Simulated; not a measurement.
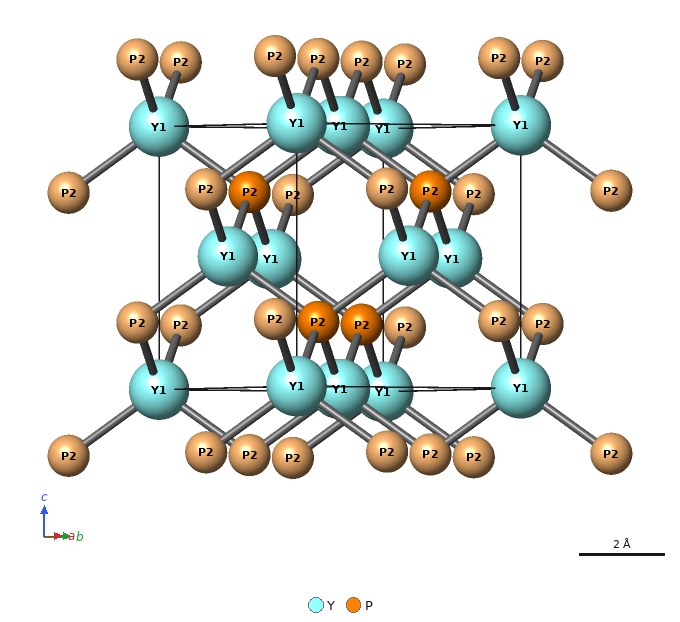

Figure 1. The structure as given in the input (ball-and-stick view of the cell 4 times as large as that of the calculation, set on its symmetry axes, seen at an oblique angle; neighbours outside the cell are drawn fainter; atoms are numbered from 1 in the order of the input).

# Single-point calculation, with input and output: YP

The run: single-point calculation of YP (F-43m, 2 atoms in the cell). Method and program: DFT PBEsol, scalar-relativistic, plane waves, PAW, no spin polarisation.

The structure was built on a prototype by a generator; it need not be a known phase. It belongs to a series of runs on one base structure; here: formal polarisation by the Berry phase. Figures and captions count atoms from 1; the log counts them from 0 in places.

Input:
```yaml
crystal:
  lattice:
    - [0.0, 3.1119720986, 3.1119720986]
    - [3.1119720986, 0.0, 3.1119720986]
    - [3.1119720986, 3.1119720986, 0.0]
  atoms:
    - { symbol: "Y", position: [0.0, 0.0, 0.0] }
    - { symbol: P, position: [0.25, 0.25, 0.25] }
basis:
  ecutwfc: 420
  ecutrho_ratio: 4
kpoints:
  mp_grid: { grid: [10, 10, 10] }
hamiltonian:
  xc: pbesol
scf:
  occupations: { method: fixed }
  convergence: { dr2_threshold: 1.0e-11 }
output:
  forces: true
  stress: true
  eigenvalues: true
  polarization: {}
```

Run on 4 threads of Intel Xeon (Granite Rapids), 32 GiB of memory available, shared host.

Launch command:
```bash
dft run input.yaml --threads 4 --pin off --max-ram 9216MiB --backend cpu --events-out ev --progress --plain --runs-dir out
```

What the program printed:
```
Engine: dft, x86_64-unknown-linux-gnu
Pseudopotentials: kind: paw
Pseudopotential: Y, paw, valence charge 11, recommended cutoff 420 eV (normal), Y.paw
Pseudopotential: P, paw, valence charge 5, recommended cutoff 420 eV (normal), P.paw
Functional definition: PBEsol
  exchange = pbesol_x
  correlation = pbesol_c
Crystal: 2 atoms, lattice volume = 60.275 Å³
Basis set: ecut = 420 eV, 1243 PW (Γ), exchange–correlation on 60×60×60 points (8 copies of the dense FFT grid, shifted against one another)
Bands: 12, of which v1, the nominal top of the filled ones, is band 8 counted from 1 (7 counted from 0)
Symmetry: 24 space group operations
Space group: F-43m (ITA 216), of the structure as read, at distance tolerance 3.9e-5 Å
k-points: 47 of 1000 (time reversal used)
Non-local potential: Y, projectors of the file, l = 0: 3, l = 1: 2, l = 2: 2, l = 3: 1
Non-local potential: P, projectors of the file, l = 0: 2, l = 1: 2, l = 2: 2
PAW form: soft (Blöchl's): semilocal exchange-correlation on the pseudo side does not see the compensation charge
PAW frozen core: Y, regenerated for the run's functional, and the local potential with it (the file was generated under x = pbe(κ = 0.804, μ = 0.2195149727645171), c = pbe(β = 0.06672455060314922))
PAW frozen core: P, regenerated for the run's functional, and the local potential with it (the file was generated under x = pbe(κ = 0.804, μ = 0.2195149727645171), c = pbe(β = 0.06672455060314922))
PAW one-centre angular grid: Y, 590 points (default); XC on 64 Gauss nodes
PAW one-centre angular grid: P, 110 points (default); XC on 64 Gauss nodes
Initial density: superposition of atomic densities (neutral atoms: chi_scale 0, normalization atom), corrected by the library's trained network
Initial wavefunctions: pseudopotential atomic-orbital guess
Functional: x = pbesol(κ = 0.804, μ = 0.12345679012345678), c = pbesol(β = 0.046)
SCF iter   1: F=—  HF=-4537.204273 eV  |F-HF|=—  |Δ(HF+E_count)|=         —  Δρ=2.34e-3  dr2=4.56e-3  ethr=1.77e-3  ⟨swp⟩=5.4  Hψ=2992  notcnv=0  defer=82
preconditioner: auto → none  [insulator: Δε(μ)=1.475 eV  Ē_g=6.529 eV  n_scr=14 (ndim 8)  ℏωp=13.5 eV  f_vac=0.000  ε∞_Penn≈5.3]
SCF iter   2: F=—  HF=-4537.202743 eV  |F-HF|=—  |Δ(HF+E_count)|=   1.53e-3  Δρ=9.71e-4  dr2=4.26e-4  ethr=2.85e-5  ⟨swp⟩=3.4  Hψ=1360  notcnv=0  defer=91
SCF iter   3: F=—  HF=-4537.202697 eV  |F-HF|=—  |Δ(HF+E_count)|=   4.59e-5  Δρ=4.53e-4  dr2=8.79e-5  ethr=2.66e-6  ⟨swp⟩=2.1  Hψ=861  notcnv=0  defer=91
SCF iter   4: F=—  HF=-4537.202705 eV  |F-HF|=—  |Δ(HF+E_count)|=   8.65e-6  Δρ=1.09e-4  dr2=3.05e-6  ethr=5.50e-7  ⟨swp⟩=2.0  Hψ=705  notcnv=0  defer=90
SCF iter   5: F=—  HF=-4537.202708 eV  |F-HF|=—  |Δ(HF+E_count)|=   2.91e-6  Δρ=1.48e-5  dr2=9.79e-8  ethr=1.91e-8  ⟨swp⟩=2.8  Hψ=1033  notcnv=0  defer=89
SCF iter   6: F=—  HF=-4537.202708 eV  |F-HF|=—  |Δ(HF+E_count)|=   1.28e-7  Δρ=2.34e-6  dr2=2.96e-9  ethr=6.12e-10  ⟨swp⟩=2.7  Hψ=910  notcnv=0  defer=88
SCF iter   7: F=—  HF=-4537.202708 eV  |F-HF|=—  |Δ(HF+E_count)|=  6.08e-10  Δρ=6.75e-7  dr2=2.33e-10  ethr=1.85e-11  ⟨swp⟩=2.1  Hψ=694  notcnv=0  defer=88
SCF iter   8: F=-4537.202708 eV  HF=-4537.202708 eV  |F-HF|=1.82e-12  |Δ(HF+E_count)|=  4.37e-11  Δρ=5.12e-8  dr2=1.44e-12  ethr=1.00e-12  ⟨swp⟩=9.6  Hψ=4232  notcnv=0
SCF 1 converged in 8 iterations: F = -4537.202708 eV  dr2 = 1.44e-12
  greatest PAW one-centre occupation: 0.993 electrons in one spin orbital (limit 2), on the Y atom at site 0 (counted from 0), in its partial waves of l = 0
NSCF: frozen V_eff on 50 k-points
SCF converged after 8 iterations
Free energy (F): -4537.202708 eV
Harris-Foulkes:  -4537.202708 eV  (|F-HF|=1.82e-12)
Internal energy: -4537.202708 eV  (E = F + TS)
E sigma→0 (E₀):  -4537.202708 eV
Fermi energy:    5.285683 eV
--- Per-component energies (eV) ---
  E_band       = -148.311592
  E_kinetic    = 375.019029
  E_local      = -835.008153  (includes V_loc(G=0)·N_el)
  E_nonlocal   = 86.134259
  E_hartree    = 273.478766
  E_xc         = -232.939271
  E_vxc        = -259.080925  (∫ρ·V_xc dr)
  E_paw        = -3327.691641  (= ΣΔE_a)
  E_vpaw       = -62.333355  (= ΣTr[D̂ρ^β])
  E_aug_tail   = 0.000005  (compensation charges beyond the density's cutoff)
  E_ewald      = -876.390571
  E_core_change = 0.194869  (= ΣΔE_core)
  E_smearing   = -0.000000  (= −TS)
  E_closure    = 0.000000  (closes the sum)
  Σ components = -4537.202708   (vs F -4537.202708, Δ=0.00e0)
--- Forces (eV/Å), atoms counted from 1 ---
  atom   1  Y      0.00000000    -0.00000000    -0.00000000
  atom   2  P      0.00000000    -0.00000000    -0.00000000
  max |Σ_I F_I| component: 3.70e-16 eV/Å
--- Stress (GPa, compression-positive) ---
       -0.000645       0.000000      -0.000000
        0.000000      -0.000645       0.000000
       -0.000000       0.000000      -0.000645
  P = ⅓ Tr σ = -0.0006 GPa (-0.006 kbar)
--- Band table (eV; the first three rows and the last of 47) ---
  k-point 0: bands = ["-36.1076", "-16.1260", "-16.1260", "-16.1260", "-3.3446", "4.4064", "4.4064", "4.4064", "8.2145", "8.6681", "8.6681", "12.2979"]
  k-point 1: bands = ["-36.1072", "-16.1365", "-16.1274", "-16.1274", "-3.2809", "4.2350", "4.4453", "4.4453", "8.5727", "8.5979", "8.5979", "12.0545"]
  k-point 2: bands = ["-36.1059", "-16.1639", "-16.1311", "-16.1311", "-3.1126", "3.9054", "4.5408", "4.5408", "8.5038", "8.5038", "9.3322", "11.5064"]
  k-point 46: bands = ["-36.1011", "-16.2185", "-16.1794", "-16.1629", "-2.4350", "3.7348", "4.4115", "5.2553", "6.8336", "8.4930", "9.5954", "10.1662"]
--- Formal polarisation (Berry phase): one branch of a lattice of values; only differences between neighbouring runs are physical ---
  axis  mesh            electronic          ionic      p = total  spread (rad)  least overlap  resolved gap  δp at fixed H ≤   (phases in cycles; p mod 1; gap in eV; gap and δp judge the states as solved, not the mesh's step, its correction or the SCF's stop)
  b1    10×10×10       -0.00000000     1.25000000     1.25000000      0.726278         0.9590        1.5148           5.1e-6
  b2    10×10×10       -0.00000000     1.25000000     1.25000000      0.726278         0.9590        1.5148           5.1e-6
  b3    10×10×10        0.00000000     1.25000000     1.25000000      0.726278         0.9590        1.5148           5.1e-6
  quantum along a1:   0.07301526 e/Å² =   116.983337 µC/cm²
  quantum along a2:   0.07301526 e/Å² =   116.983337 µC/cm²
  quantum along a3:   0.07301526 e/Å² =   116.983337 µC/cm²
  P = (  0.12907396,   0.12907396,   0.12907396) e/Å² = (  206.799278,   206.799278,   206.799278) µC/cm²  (mod the quanta)
```

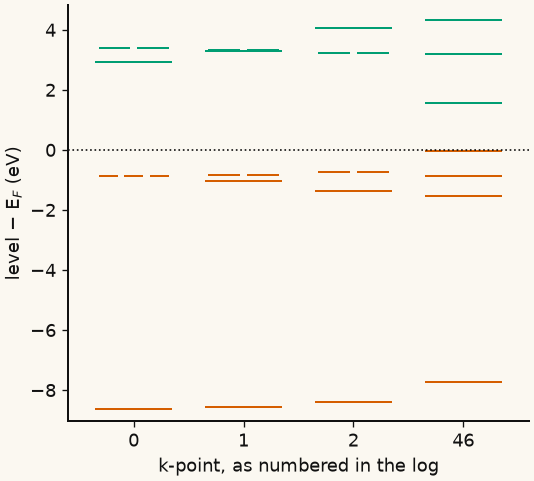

Figure 2. Kohn–Sham levels near the Fermi level (dotted) at the few k-points that the log prints; levels within 0.02 eV of each other stand side by side. Among these points the highest filled and lowest empty levels are 1.58 eV apart; the gap on the full mesh, 1.51 eV, has an edge at a point that isn't printed.

Summary:

```csv
quantity,value
outcome,converged
space group (tolerance 0.01 Å),F-43m (216)
electrons treated,16
free energy,−4537.2027 eV
Fermi energy,5.286 eV
gap on the k-point mesh,1.51 eV
pressure,0.00 GPa
largest force (length of the vector),under 0.001 eV/Å
wall time,2.6 s (CPU time 8.8 s)
peak memory,0.59 GiB
```
